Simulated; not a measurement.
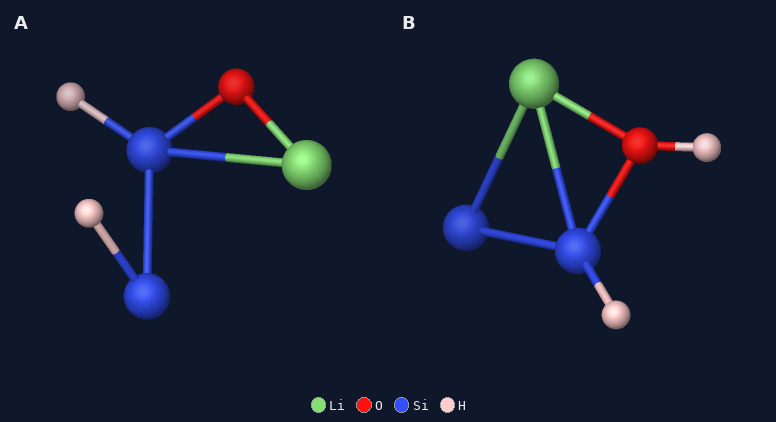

2 stationary structures of one formula. Charge 0, doublet. Geometries: PBE-D4/def2-SVP. Electronic energies: PBE-D4/def2-SVP, without zero-point energy. No frequency run is at hand to confirm each as a minimum.

Question: Which structure is the most stable?

Answer: A is lowest (C1); B lies 0.442 eV above it (C1).

Timing: of two timed runs behind this (inputs of 6 atoms), the shorter took 32 s of wall time and the longer 38 s, on 2 threads of Arm Neoverse V2. The hosts were shared with other jobs. The program was a development build.
